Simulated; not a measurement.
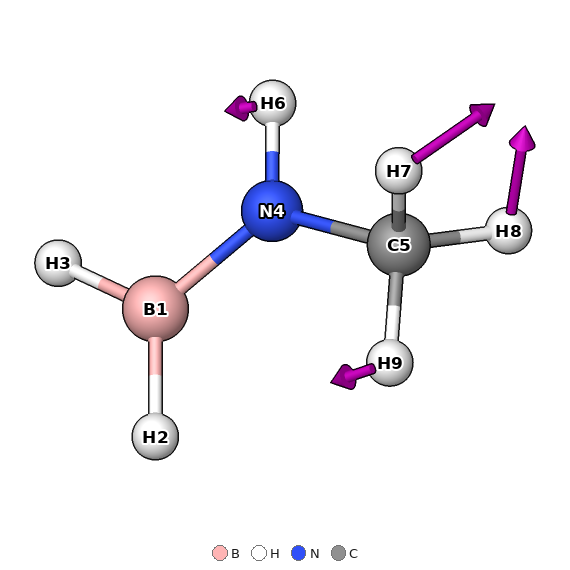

The arrows show one normal mode. Harmonic vibrations computed with RKS PBE0-D4/def2-TZVP at a stationary point of the same level.

> What kind of motion is it?

Mostly H–C–H bending.

> At what wavenumber does it lie?

1490 cm⁻¹; it is mode 14 of 21 counted from the lowest.

Time and hardware: the PBE0-D4/def2-TZVP vibrational analysis behind this (9 atoms in its input) took 96 s on 4 threads of Intel Xeon at 2.5 GHz. The host was shared with other jobs. The program was a development build.
